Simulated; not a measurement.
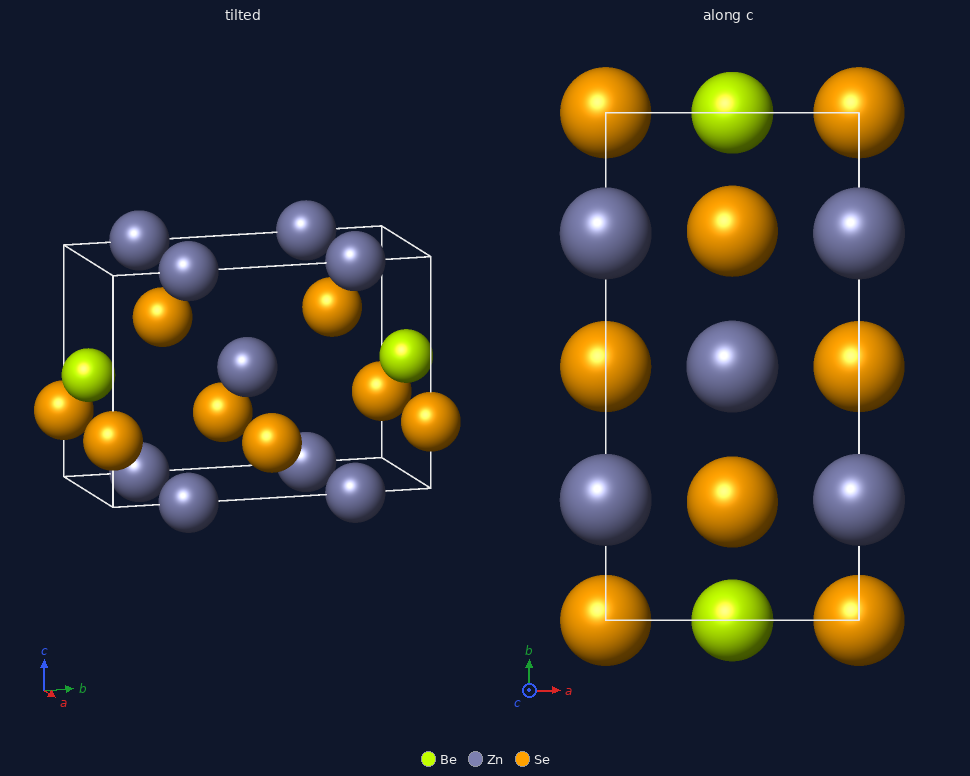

Shown here is a spheres-only view of the crystal, taken slightly off an axis and along the c axis. The frame is the conventional unit cell; atoms at its boundary are shown with their periodic copies.

BeZn$_{3}$Se$_{4}$, space group Pmm2 (No. 25), a = 3.945 Å, b = 7.905 Å, c = 5.609 Å, α = 90.00°, β = 90.00°, γ = 90.00°. Its origin is a structure type filled with these elements by a generator (whether the compound takes this form wasn't checked). Earlier steps of the study, as a rule a relaxation of our own, may have changed the cell and positions, so they can lie some per cent off the listed ones. The program was used for an electronic-structure calculation on it.

This one geometry was computed with an electronic-structure code (DFT, plane waves, PAW) at three levels of theory: PBEsol, PBE and r2SCAN.

Question: Which level gives the highest pressure at this volume, and what does that say about its equilibrium volume?

Answer: Highest: PBE (0.0 GPa), which points to the largest equilibrium volume. Lowest, with the smallest volume: PBEsol (-2.9 GPa). Levels within 0.5 GPa of each other can't be told apart.

Question: How does the band gap change with the level of theory?

Answer: PBEsol: a gap of 1.53 eV, direct; PBE: a gap of 1.65 eV, direct; r2SCAN: a gap of 2.22 eV, direct.

Question: Collect the results in a table.

Answer:
| level | cutoff (eV) | k-mesh of the run's cell | gap (eV) | pressure (GPa) |
| --- | --- | --- | --- | --- |
| PBEsol | 420 | 8×4×6 | 1.53 | -2.9 |
| PBE | 420 | 8×4×6 | 1.65 | 0.0 |
| r2SCAN | 500 | 8×4×6 | 2.22 | -1.9 |

Gaps are taken on the k-mesh, the band path or extra points of each run.

Wall time of the runs with 8 atoms in the input: PBE single point, 2 min; PBEsol single point, 2 min; r2SCAN single point, 3 min. They ran on 4 threads of Arm Neoverse V2. Launch command: `dft run input.yaml --threads 4 --pin off --max-ram 8192MiB --backend cpu --events-out ev --progress --plain --runs-dir out`. The times give a sense of scale, and aren't a controlled comparison. The hosts were shared with other jobs. The program was a development build.
